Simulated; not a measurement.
# Br2 (bromine): methods side by side

The species is Br2 (2 atoms), meant as a singlet with charge 0. SMILES: `BrBr`. The shape was relaxed beforehand at PBE0/def2-SVP.

```tsv
atom	x (Å)	y (Å)	z (Å)
Br	0.9803	-0.3278	0.5023
Br	-0.9803	0.3278	-0.5023
```

Each level gives the adiabatic ionisation energy (to the doublet cation, shapes relaxed at PBE0/def2-SVP, no zero-point term) (eV). The values are calculated.

| level | kind | program | value (eV) | CPU time (all runs) |
| --- | --- | --- | --- | --- |
| HF/def2-TZVPP | Hartree–Fock | unnamed code | 10.11 | 8.3 s |
| SVWN5/def2-TZVPP | LDA | unnamed code | 10.45 | 3 s |
| BLYP/def2-TZVPP | GGA | unnamed code | 10.17 | 6.3 s |
| r2SCAN/def2-TZVPP | meta-GGA | unnamed code | 10.45 | 9.8 s |
| B3LYP/def2-TZVPP | global hybrid | unnamed code | 10.51 | 6.5 s |
| CAM-B3LYP/def2-TZVPP | range-separated hybrid | unnamed code | 10.62 | 6.5 s |
| B2PLYP/def2-TZVPP | double hybrid | unnamed code | 10.47 | 7.6 s |
| RPA@PBE/def2-TZVPP | RPA | unnamed code | 10.46 | 6.9 s |
| MP2/def2-TZVPP | perturbation theory | unnamed code | 10.55 | 9.3 s |

All-electron rows without a relativistic Hamiltonian named are non-relativistic. Spin-orbit coupling is left out. The values span 10.11 to 10.62 eV. In the correlated wave-function rows the outer d shell of Br is correlated, in sets not made for it. In so small a basis fixed costs decide the times, and correlated methods can beat functionals. CPU times are rough (shared hosts).

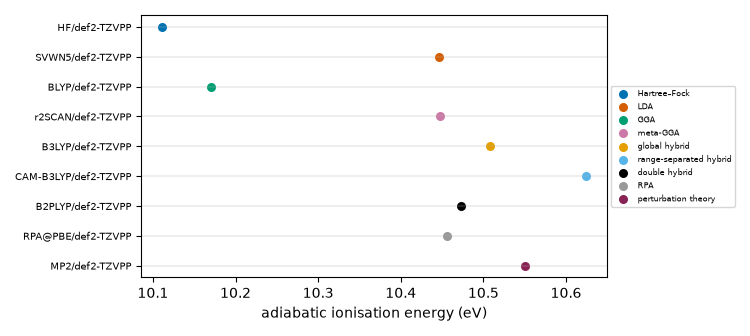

The values of the table, level by level.

Hardware used for the timed runs behind this: one thread of Arm Neoverse V2. The machines were shared, and the program was a development build.
